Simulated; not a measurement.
# Molecular dynamics, with input and output: AlBH4S (part 1 of 5)

- system: AlBH4S
- method: UKS PBE0-D4/6-31G*

It belongs to a series of runs on one base structure; here: dynamics from the start. Figures and captions count atoms from 1; the log counts them from 0 in places.

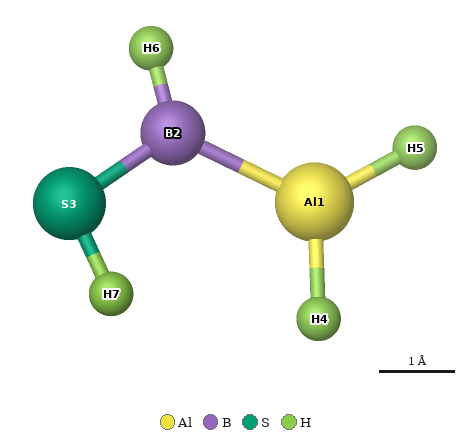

**Figure 1.** The input geometry (ball-and-stick view, seen at a tilt; atoms are numbered from 1 in the order of the input). Sticks mark near contacts.

Input file:
```yaml
crystal:
  periodic: [false, false, false]
  atoms:
    - { symbol: Al, position_ang: [-1.192489, 0.260879, -0.391625] }
    - { symbol: B, position_ang: [0.745575, 0.566539, 0.450858] }
    - { symbol: S, position_ang: [1.903003, -0.777378, 0.520281] }
    - { symbol: H, position_ang: [-1.52286, -1.230911, -0.883312] }
    - { symbol: H, position_ang: [-2.316402, 1.381847, -0.572966] }
    - { symbol: H, position_ang: [1.202617, 1.572195, 0.914465] }
    - { symbol: H, position_ang: [1.180545, -1.773172, -0.037701] }
magnetization:
  spin_polarized: true
basis:
  gaussian: { orbitals: "6-31G*" }
hamiltonian:
  xc: pbe0
  dispersion: d4
md:
  timestep: 0.5
  n_steps: 150
  ensemble: nvt_nose_hoover
  temperature: 700.0
  initial_velocities: maxwell_boltzmann
  seed: 128084
  temperature_schedule:
    - { n_steps: 37, end_temperature: 700.0 }
    - { n_steps: 113, end_temperature: 2100.0 }
```

Command:
```bash
dft run input.yaml --threads 1 --pin off --max-ram 2048MiB --backend cpu --events-out ev --progress --plain --runs-dir out
```

The program's output:
```
Engine: dft, aarch64-unknown-linux-gnu
Functional definition: PBE0
  parameter a = 0.25
  parameter kappa = 0.804
  parameter beta = 0.06672455060314922
  exchange = (1 - a)*pbe_x(kappa = kappa, mu = beta*pi^2/3) + a*exact_x
  correlation = pbe_c(beta = beta)
649 factors; integrals over basis functions are off by at most 5.1e-4 eV
mean field evaluation 1: about -18163.3184 eV, gradient 1.1e1 eV
mean field evaluation 2: about -18163.5234 eV, gradient 1.0e1 eV
mean field evaluation 4: about -18164.2538 eV, gradient 6.5e-1 eV
mean field evaluation 8: about -18164.2686 eV, gradient 5.4e-3 eV
mean field -18164.26856540 eV, -667.5245575950 hartree, gradient 2.1e-5 eV, S^2 0.000000; 0 other end points of the search recorded, 0 dependent functions left out
the calculation of the forces begins
reference -18164.26859924 eV, -667.5245588385 hartree; 19, 19 occupied and 42, 42 virtual orbitals, 649 factors
md step     0: t =     0.00 fs  T =   700.0 K (target 700.0 K)  F+E_penalty+E_count = -18164.37608085 eV  E_kin = 0.452410 eV  conserved = -18163.92367086 eV  (26 SCF iters)
these checks for a lower state are left out or cut short: starts, cluster_reference, orbital_swaps, neighbouring_geometries, increment
649 factors; integrals over basis functions are off by at most 5.1e-4 eV
mean field evaluation 16: about -18164.2625 eV, gradient 3.8e-1 eV
mean field -18164.26384032 eV, -667.5243839514 hartree, gradient 1.0e-5 eV, S^2 0.000000; 0 other end points of the search recorded, 0 dependent functions left out
the calculation of the forces begins
reference -18164.26387415 eV, -667.5243851946 hartree; 19, 19 occupied and 42, 42 virtual orbitals, 649 factors
md step     1: t =     0.50 fs  T =   692.8 K (target 700.0 K)  F+E_penalty+E_count = -18164.37139773 eV  E_kin = 0.447748 eV  conserved = -18163.92364987 eV  (26 SCF iters, 3 dispersion substeps)
[... from here on the SCF iterations and repeated set-up lines of each step are left out, up to the last step ...]
md step     2: t =     1.00 fs  T =   672.0 K (target 700.0 K)  F+E_penalty+E_count = -18164.35784313 eV  E_kin = 0.434321 eV  conserved = -18163.92352231 eV  (26 SCF iters, 3 dispersion substeps)
md step     3: t =     1.50 fs  T =   640.9 K (target 700.0 K)  F+E_penalty+E_count = -18164.33754129 eV  E_kin = 0.414234 eV  conserved = -18163.92330885 eV  (26 SCF iters, 3 dispersion substeps)
md step     4: t =     2.00 fs  T =   604.7 K (target 700.0 K)  F+E_penalty+E_count = -18164.31390732 eV  E_kin = 0.390843 eV  conserved = -18163.92306907 eV  (27 SCF iters, 3 dispersion substeps)
md step     5: t =     2.50 fs  T =   569.2 K (target 700.0 K)  F+E_penalty+E_count = -18164.29071947 eV  E_kin = 0.367847 eV  conserved = -18163.92288247 eV  (26 SCF iters, 3 dispersion substeps)
md step     6: t =     3.00 fs  T =   538.6 K (target 700.0 K)  F+E_penalty+E_count = -18164.27089937 eV  E_kin = 0.348103 eV  conserved = -18163.92281456 eV  (26 SCF iters, 3 dispersion substeps)
md step     7: t =     3.50 fs  T =   514.7 K (target 700.0 K)  F+E_penalty+E_count = -18164.25551808 eV  E_kin = 0.332664 eV  conserved = -18163.92288374 eV  (26 SCF iters, 3 dispersion substeps)
md step     8: t =     4.00 fs  T =   495.9 K (target 700.0 K)  F+E_penalty+E_count = -18164.24352271 eV  E_kin = 0.320518 eV  conserved = -18163.92304974 eV  (25 SCF iters, 3 dispersion substeps)
md step     9: t =     4.50 fs  T =   478.3 K (target 700.0 K)  F+E_penalty+E_count = -18164.23232978 eV  E_kin = 0.309156 eV  conserved = -18163.92323864 eV  (27 SCF iters, 3 dispersion substeps)
md step    10: t =     5.00 fs  T =   457.5 K (target 700.0 K)  F+E_penalty+E_count = -18164.21895312 eV  E_kin = 0.295664 eV  conserved = -18163.92337769 eV  (27 SCF iters, 3 dispersion substeps)
md step    11: t =     5.50 fs  T =   429.9 K (target 700.0 K)  F+E_penalty+E_count = -18164.20112513 eV  E_kin = 0.277816 eV  conserved = -18163.92342459 eV  (27 SCF iters, 3 dispersion substeps)
md step    12: t =     6.00 fs  T =   394.2 K (target 700.0 K)  F+E_penalty+E_count = -18164.17797496 eV  E_kin = 0.254747 eV  conserved = -18163.92337452 eV  (27 SCF iters, 3 dispersion substeps)
md step    13: t =     6.50 fs  T =   351.3 K (target 700.0 K)  F+E_penalty+E_count = -18164.15013984 eV  E_kin = 0.227068 eV  conserved = -18163.92325104 eV  (27 SCF iters, 3 dispersion substeps)
md step    14: t =     7.00 fs  T =   304.1 K (target 700.0 K)  F+E_penalty+E_count = -18164.11943876 eV  E_kin = 0.196564 eV  conserved = -18163.92308874 eV  (27 SCF iters, 3 dispersion substeps)
md step    15: t =     7.50 fs  T =   256.3 K (target 700.0 K)  F+E_penalty+E_count = -18164.08834414 eV  E_kin = 0.165670 eV  conserved = -18163.92292208 eV  (26 SCF iters, 3 dispersion substeps)
md step    16: t =     8.00 fs  T =   211.9 K (target 700.0 K)  F+E_penalty+E_count = -18164.05944140 eV  E_kin = 0.136945 eV  conserved = -18163.92277826 eV  (26 SCF iters, 3 dispersion substeps)
md step    17: t =     8.50 fs  T =   174.3 K (target 700.0 K)  F+E_penalty+E_count = -18164.03498953 eV  E_kin = 0.112627 eV  conserved = -18163.92267554 eV  (26 SCF iters, 3 dispersion substeps)
md step    18: t =     9.00 fs  T =   146.0 K (target 700.0 K)  F+E_penalty+E_count = -18164.01661673 eV  E_kin = 0.094337 eV  conserved = -18163.92262396 eV  (26 SCF iters, 3 dispersion substeps)
md step    19: t =     9.50 fs  T =   128.3 K (target 700.0 K)  F+E_penalty+E_count = -18164.00514463 eV  E_kin = 0.082891 eV  conserved = -18163.92262738 eV  (28 SCF iters, 3 dispersion substeps)
md step    20: t =    10.00 fs  T =   121.1 K (target 700.0 K)  F+E_penalty+E_count = -18164.00051954 eV  E_kin = 0.078239 eV  conserved = -18163.92268418 eV  (26 SCF iters, 3 dispersion substeps)
md step    21: t =    10.50 fs  T =   123.0 K (target 700.0 K)  F+E_penalty+E_count = -18164.00183845 eV  E_kin = 0.079487 eV  conserved = -18163.92278755 eV  (26 SCF iters, 3 dispersion substeps)
md step    22: t =    11.00 fs  T =   131.5 K (target 700.0 K)  F+E_penalty+E_count = -18164.00746889 eV  E_kin = 0.085019 eV  conserved = -18163.92292413 eV  (26 SCF iters, 3 dispersion substeps)
md step    23: t =    11.50 fs  T =   143.5 K (target 700.0 K)  F+E_penalty+E_count = -18164.01527692 eV  E_kin = 0.092723 eV  conserved = -18163.92307232 eV  (26 SCF iters, 3 dispersion substeps)
md step    24: t =    12.00 fs  T =   155.3 K (target 700.0 K)  F+E_penalty+E_count = -18164.02298067 eV  E_kin = 0.100348 eV  conserved = -18163.92320288 eV  (27 SCF iters, 3 dispersion substeps)
md step    25: t =    12.50 fs  T =   164.0 K (target 700.0 K)  F+E_penalty+E_count = -18164.02862300 eV  E_kin = 0.105972 eV  conserved = -18163.92328114 eV  (27 SCF iters, 3 dispersion substeps)
md step    26: t =    13.00 fs  T =   167.9 K (target 700.0 K)  F+E_penalty+E_count = -18164.03111141 eV  E_kin = 0.108533 eV  conserved = -18163.92327500 eV  (27 SCF iters, 3 dispersion substeps)
md step    27: t =    13.50 fs  T =   167.6 K (target 700.0 K)  F+E_penalty+E_count = -18164.03069272 eV  E_kin = 0.108290 eV  conserved = -18163.92316979 eV  (27 SCF iters, 3 dispersion substeps)
md step    28: t =    14.00 fs  T =   165.6 K (target 700.0 K)  F+E_penalty+E_count = -18164.02914866 eV  E_kin = 0.107009 eV  conserved = -18163.92298193 eV  (26 SCF iters, 3 dispersion substeps)
md step    29: t =    14.50 fs  T =   166.6 K (target 700.0 K)  F+E_penalty+E_count = -18164.02950178 eV  E_kin = 0.107657 eV  conserved = -18163.92276592 eV  (26 SCF iters, 3 dispersion substeps)
md step    30: t =    15.00 fs  T =   175.7 K (target 700.0 K)  F+E_penalty+E_count = -18164.03515572 eV  E_kin = 0.113561 eV  conserved = -18163.92260042 eV  (26 SCF iters, 3 dispersion substeps)
md step    31: t =    15.50 fs  T =   196.9 K (target 700.0 K)  F+E_penalty+E_count = -18164.04868729 eV  E_kin = 0.127235 eV  conserved = -18163.92255580 eV  (24 SCF iters, 3 dispersion substeps)
md step    32: t =    16.00 fs  T =   231.1 K (target 700.0 K)  F+E_penalty+E_count = -18164.07078131 eV  E_kin = 0.149343 eV  conserved = -18163.92265876 eV  (25 SCF iters, 3 dispersion substeps)
md step    33: t =    16.50 fs  T =   275.9 K (target 700.0 K)  F+E_penalty+E_count = -18164.09983126 eV  E_kin = 0.178319 eV  conserved = -18163.92287725 eV  (26 SCF iters, 3 dispersion substeps)
md step    34: t =    17.00 fs  T =   326.2 K (target 700.0 K)  F+E_penalty+E_count = -18164.13241959 eV  E_kin = 0.210823 eV  conserved = -18163.92313816 eV  (26 SCF iters, 3 dispersion substeps)
md step    35: t =    17.50 fs  T =   375.7 K (target 700.0 K)  F+E_penalty+E_count = -18164.16442548 eV  E_kin = 0.242817 eV  conserved = -18163.92336353 eV  (26 SCF iters, 3 dispersion substeps)
md step    36: t =    18.00 fs  T =   418.9 K (target 700.0 K)  F+E_penalty+E_count = -18164.19222734 eV  E_kin = 0.270728 eV  conserved = -18163.92350123 eV  (26 SCF iters, 3 dispersion substeps)
md step    37: t =    18.50 fs  T =   452.2 K (target 700.0 K)  F+E_penalty+E_count = -18164.21353155 eV  E_kin = 0.292273 eV  conserved = -18163.92353678 eV  (26 SCF iters, 3 dispersion substeps)
md step    38: t =    19.00 fs  T =   474.6 K (target 706.2 K)  F+E_penalty+E_count = -18164.22763968 eV  E_kin = 0.306733 eV  conserved = -18163.92348521 eV  (26 SCF iters, 3 dispersion substeps)
md step    39: t =    19.50 fs  T =   487.0 K (target 718.6 K)  F+E_penalty+E_count = -18164.23524668 eV  E_kin = 0.314764 eV  conserved = -18163.92337776 eV  (26 SCF iters, 3 dispersion substeps)
md step    40: t =    20.00 fs  T =   492.0 K (target 731.0 K)  F+E_penalty+E_count = -18164.23797803 eV  E_kin = 0.317954 eV  conserved = -18163.92324745 eV  (26 SCF iters, 3 dispersion substeps)
md step    41: t =    20.50 fs  T =   492.5 K (target 743.4 K)  F+E_penalty+E_count = -18164.23787018 eV  E_kin = 0.318307 eV  conserved = -18163.92312264 eV  (29 SCF iters, 3 dispersion substeps)
md step    42: t =    21.00 fs  T =   491.7 K (target 755.8 K)  F+E_penalty+E_count = -18164.23691165 eV  E_kin = 0.317788 eV  conserved = -18163.92302414 eV  (26 SCF iters, 3 dispersion substeps)
md step    43: t =    21.50 fs  T =   492.0 K (target 768.1 K)  F+E_penalty+E_count = -18164.23669494 eV  E_kin = 0.317977 eV  conserved = -18163.92296564 eV  (25 SCF iters, 3 dispersion substeps)
md step    44: t =    22.00 fs  T =   494.9 K (target 780.5 K)  F+E_penalty+E_count = -18164.23818189 eV  E_kin = 0.319828 eV  conserved = -18163.92295525 eV  (26 SCF iters, 3 dispersion substeps)
md step    45: t =    22.50 fs  T =   500.6 K (target 792.9 K)  F+E_penalty+E_count = -18164.24156998 eV  E_kin = 0.323540 eV  conserved = -18163.92299500 eV  (26 SCF iters, 3 dispersion substeps)
md step    46: t =    23.00 fs  T =   508.3 K (target 805.3 K)  F+E_penalty+E_count = -18164.24625705 eV  E_kin = 0.328516 eV  conserved = -18163.92308100 eV  (26 SCF iters, 3 dispersion substeps)
md step    47: t =    23.50 fs  T =   515.9 K (target 817.7 K)  F+E_penalty+E_count = -18164.25091069 eV  E_kin = 0.333436 eV  conserved = -18163.92320204 eV  (25 SCF iters, 3 dispersion substeps)
md step    48: t =    24.00 fs  T =   520.6 K (target 830.1 K)  F+E_penalty+E_count = -18164.25366402 eV  E_kin = 0.336453 eV  conserved = -18163.92333714 eV  (25 SCF iters, 3 dispersion substeps)
md step    49: t =    24.50 fs  T =   519.2 K (target 842.5 K)  F+E_penalty+E_count = -18164.25246210 eV  E_kin = 0.335540 eV  conserved = -18163.92345577 eV  (26 SCF iters, 3 dispersion substeps)
md step    50: t =    25.00 fs  T =   509.0 K (target 854.9 K)  F+E_penalty+E_count = -18164.24555487 eV  E_kin = 0.328977 eV  conserved = -18163.92352051 eV  (26 SCF iters, 3 dispersion substeps)
md step    51: t =    25.50 fs  T =   488.8 K (target 867.3 K)  F+E_penalty+E_count = -18164.23207706 eV  E_kin = 0.315927 eV  conserved = -18163.92349664 eV  (26 SCF iters, 3 dispersion substeps)
md step    52: t =    26.00 fs  T =   459.4 K (target 879.6 K)  F+E_penalty+E_count = -18164.21256221 eV  E_kin = 0.296932 eV  conserved = -18163.92336870 eV  (26 SCF iters, 3 dispersion substeps)
md step    53: t =    26.50 fs  T =   424.1 K (target 892.0 K)  F+E_penalty+E_count = -18164.18914907 eV  E_kin = 0.274104 eV  conserved = -18163.92315557 eV  (27 SCF iters, 3 dispersion substeps)
md step    54: t =    27.00 fs  T =   388.0 K (target 904.4 K)  F+E_penalty+E_count = -18164.16524875 eV  E_kin = 0.250791 eV  conserved = -18163.92291698 eV  (25 SCF iters, 3 dispersion substeps)
md step    55: t =    27.50 fs  T =   356.9 K (target 916.8 K)  F+E_penalty+E_count = -18164.14460599 eV  E_kin = 0.230657 eV  conserved = -18163.92273634 eV  (25 SCF iters, 3 dispersion substeps)
md step    56: t =    28.00 fs  T =   334.9 K (target 929.2 K)  F+E_penalty+E_count = -18164.13002287 eV  E_kin = 0.216437 eV  conserved = -18163.92268413 eV  (25 SCF iters, 3 dispersion substeps)
md step    57: t =    28.50 fs  T =   323.3 K (target 941.6 K)  F+E_penalty+E_count = -18164.12229952 eV  E_kin = 0.208922 eV  conserved = -18163.92277978 eV  (26 SCF iters, 3 dispersion substeps)
md step    58: t =    29.00 fs  T =   319.8 K (target 954.0 K)  F+E_penalty+E_count = -18164.11994267 eV  E_kin = 0.206669 eV  conserved = -18163.92297992 eV  (26 SCF iters, 3 dispersion substeps)
md step    59: t =    29.50 fs  T =   319.7 K (target 966.4 K)  F+E_penalty+E_count = -18164.11981076 eV  E_kin = 0.206623 eV  conserved = -18163.92320336 eV  (25 SCF iters, 3 dispersion substeps)
md step    60: t =    30.00 fs  T =   317.7 K (target 978.8 K)  F+E_penalty+E_count = -18164.11835106 eV  E_kin = 0.205313 eV  conserved = -18163.92336950 eV  (25 SCF iters, 3 dispersion substeps)
md step    61: t =    30.50 fs  T =   309.5 K (target 991.2 K)  F+E_penalty+E_count = -18164.11283955 eV  E_kin = 0.200058 eV  conserved = -18163.92343099 eV  (26 SCF iters, 3 dispersion substeps)
md step    62: t =    31.00 fs  T =   293.6 K (target 1003.5 K)  F+E_penalty+E_count = -18164.10214389 eV  E_kin = 0.189724 eV  conserved = -18163.92338164 eV  (26 SCF iters, 3 dispersion substeps)
md step    63: t =    31.50 fs  T =   270.6 K (target 1015.9 K)  F+E_penalty+E_count = -18164.08686654 eV  E_kin = 0.174883 eV  conserved = -18163.92324578 eV  (26 SCF iters, 3 dispersion substeps)
md step    64: t =    32.00 fs  T =   243.7 K (target 1028.3 K)  F+E_penalty+E_count = -18164.06900318 eV  E_kin = 0.157483 eV  conserved = -18163.92306152 eV  (28 SCF iters, 3 dispersion substeps)
md step    65: t =    32.50 fs  T =   217.1 K (target 1040.7 K)  F+E_penalty+E_count = -18164.05135914 eV  E_kin = 0.140289 eV  conserved = -18163.92286851 eV  (25 SCF iters, 3 dispersion substeps)
md step    66: t =    33.00 fs  T =   195.4 K (target 1053.1 K)  F+E_penalty+E_count = -18164.03692828 eV  E_kin = 0.126261 eV  conserved = -18163.92270000 eV  (25 SCF iters, 3 dispersion substeps)
md step    67: t =    33.50 fs  T =   182.6 K (target 1065.5 K)  F+E_penalty+E_count = -18164.02835742 eV  E_kin = 0.118031 eV  conserved = -18163.92258022 eV  (25 SCF iters, 3 dispersion substeps)
md step    68: t =    34.00 fs  T =   181.8 K (target 1077.9 K)  F+E_penalty+E_count = -18164.02754335 eV  E_kin = 0.117491 eV  conserved = -18163.92252489 eV  (25 SCF iters, 3 dispersion substeps)
md step    69: t =    34.50 fs  T =   194.2 K (target 1090.3 K)  F+E_penalty+E_count = -18164.03536738 eV  E_kin = 0.125529 eV  conserved = -18163.92254183 eV  (26 SCF iters, 3 dispersion substeps)
md step    70: t =    35.00 fs  T =   219.5 K (target 1102.7 K)  F+E_penalty+E_count = -18164.05156275 eV  E_kin = 0.141894 eV  conserved = -18163.92263114 eV  (26 SCF iters, 3 dispersion substeps)
md step    71: t =    35.50 fs  T =   255.6 K (target 1115.0 K)  F+E_penalty+E_count = -18164.07471394 eV  E_kin = 0.165197 eV  conserved = -18163.92278436 eV  (25 SCF iters, 3 dispersion substeps)
md step    72: t =    36.00 fs  T =   298.7 K (target 1127.4 K)  F+E_penalty+E_count = -18164.10239960 eV  E_kin = 0.193047 eV  conserved = -18163.92298322 eV  (27 SCF iters, 3 dispersion substeps)
md step    73: t =    36.50 fs  T =   344.0 K (target 1139.8 K)  F+E_penalty+E_count = -18164.13149671 eV  E_kin = 0.222358 eV  conserved = -18163.92319849 eV  (27 SCF iters, 3 dispersion substeps)
md step    74: t =    37.00 fs  T =   386.5 K (target 1152.2 K)  F+E_penalty+E_count = -18164.15865746 eV  E_kin = 0.249824 eV  conserved = -18163.92339075 eV  (27 SCF iters, 3 dispersion substeps)
md step    75: t =    37.50 fs  T =   421.7 K (target 1164.6 K)  F+E_penalty+E_count = -18164.18093744 eV  E_kin = 0.272538 eV  conserved = -18163.92351566 eV  (26 SCF iters, 3 dispersion substeps)
md step    76: t =    38.00 fs  T =   446.7 K (target 1177.0 K)  F+E_penalty+E_count = -18164.19648405 eV  E_kin = 0.288676 eV  conserved = -18163.92353501 eV  (27 SCF iters, 3 dispersion substeps)
md step    77: t =    38.50 fs  T =   461.2 K (target 1189.4 K)  F+E_penalty+E_count = -18164.20510364 eV  E_kin = 0.298044 eV  conserved = -18163.92343517 eV  (26 SCF iters, 3 dispersion substeps)
md step    78: t =    39.00 fs  T =   467.7 K (target 1201.8 K)  F+E_penalty+E_count = -18164.20844344 eV  E_kin = 0.302252 eV  conserved = -18163.92324134 eV  (26 SCF iters, 3 dispersion substeps)
md step    79: t =    39.50 fs  T =   470.8 K (target 1214.2 K)  F+E_penalty+E_count = -18164.20956899 eV  E_kin = 0.304290 eV  conserved = -18163.92302056 eV  (25 SCF iters, 3 dispersion substeps)
md step    80: t =    40.00 fs  T =   475.8 K (target 1226.5 K)  F+E_penalty+E_count = -18164.21192252 eV  E_kin = 0.307513 eV  conserved = -18163.92285940 eV  (27 SCF iters, 3 dispersion substeps)
md step    81: t =    40.50 fs  T =   486.4 K (target 1238.9 K)  F+E_penalty+E_count = -18164.21800142 eV  E_kin = 0.314356 eV  conserved = -18163.92282503 eV  (26 SCF iters, 3 dispersion substeps)
md step    82: t =    41.00 fs  T =   503.4 K (target 1251.3 K)  F+E_penalty+E_count = -18164.22834608 eV  E_kin = 0.325359 eV  conserved = -18163.92292956 eV  (26 SCF iters, 3 dispersion substeps)
md step    83: t =    41.50 fs  T =   524.5 K (target 1263.7 K)  F+E_penalty+E_count = -18164.24135012 eV  E_kin = 0.338971 eV  conserved = -18163.92312476 eV  (26 SCF iters, 3 dispersion substeps)
md step    84: t =    42.00 fs  T =   545.0 K (target 1276.1 K)  F+E_penalty+E_count = -18164.25397066 eV  E_kin = 0.352232 eV  conserved = -18163.92333103 eV  (26 SCF iters, 3 dispersion substeps)
md step    85: t =    42.50 fs  T =   560.0 K (target 1288.5 K)  F+E_penalty+E_count = -18164.26293080 eV  E_kin = 0.361933 eV  conserved = -18163.92347679 eV  (25 SCF iters, 3 dispersion substeps)
md step    86: t =    43.00 fs  T =   565.8 K (target 1300.9 K)  F+E_penalty+E_count = -18164.26582712 eV  E_kin = 0.365696 eV  conserved = -18163.92352535 eV  (28 SCF iters, 3 dispersion substeps)
md step    87: t =    43.50 fs  T =   561.0 K (target 1313.3 K)  F+E_penalty+E_count = -18164.26173205 eV  E_kin = 0.362578 eV  conserved = -18163.92347710 eV  (27 SCF iters, 3 dispersion substeps)
md step    88: t =    44.00 fs  T =   546.4 K (target 1325.7 K)  F+E_penalty+E_count = -18164.25122194 eV  E_kin = 0.353109 eV  conserved = -18163.92335963 eV  (26 SCF iters, 3 dispersion substeps)
```

Run time: the PBE0-D4/6-31G* dynamics run behind this (7 atoms in its input) took 7.3 min of wall time on one thread of Arm Neoverse V2, with a peak memory of 0.15 GiB. The host was shared with other jobs. The program was a development build.
